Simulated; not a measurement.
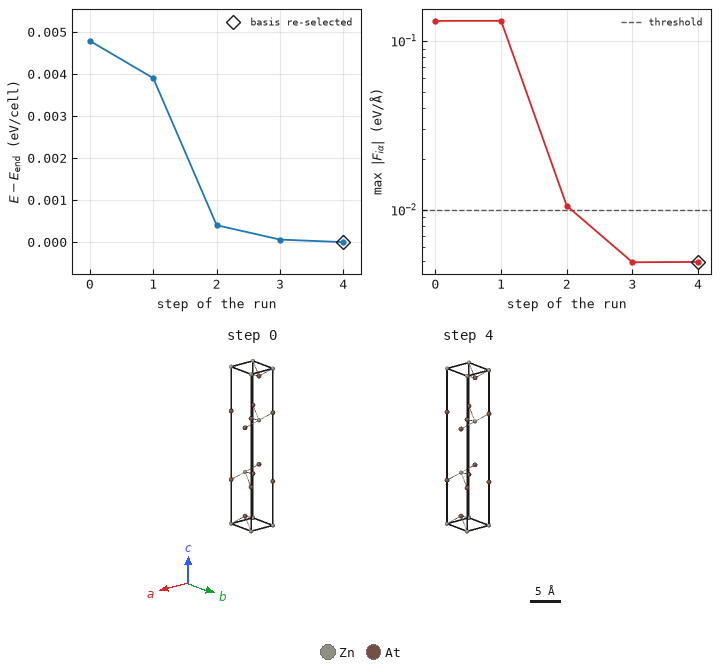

First and last geometry of a relaxation of a crystal of ZnAt2 (built on the ZnI2-type type), with the history of the run. A ball-and-stick model of the conventional cell (3 times the calculation's cell), seen from a free direction. Lengths and directions refer to the drawn axes.

Case: volume × 0.980.

Method: DFT LDA, scalar-relativistic, plane waves, PAW. Set-up: plane-wave cutoff 600 eV; k-point mesh 6 × 6 × 6; occupations gaussian; smearing width 0.05 eV; no spin polarisation; cell relaxed at fixed volume; force threshold 0.01 eV/Å; at most 40 steps.

What do the curves and the structures tell?

It converged. The largest moves relative to the cell, 0.030 Å, are those of At atoms. Zn stays in place. The drawn cell changes at constant volume: a = b 4.044 → 4.066 Å (+0.5 %), c 31.644 → 31.301 Å (−1.1 %). Near-neighbour distances that change, for instance: At–Zn 2.859 → 2.876 Å. The space group stays R-3m (No. 166). Over 3 accepted moves (4 points after the start) the energy falls by 4.8 meV per cell of the calculation. Largest force component: 0.13 eV/Å at the start, 0.0049 eV/Å at the end. The pressure goes from 0.50 to 0.04 GPa. At 1 point the geometry stayed and the basis and grid were re-selected for the new cell (energy shift of 0.1 meV per cell of the calculation at most each time).

Limits of the set-up: the cutoff lies below the recommended one.

The LDA fixed-volume relaxation behind this (3 atoms in its input) took 45 s of wall time on 4 threads (processor not recorded). Command: `dft run input.yaml --threads 4 --pin off --max-ram 4096MiB --backend cpu --events-out ev --progress --plain --runs-dir out`. The program was a development build.
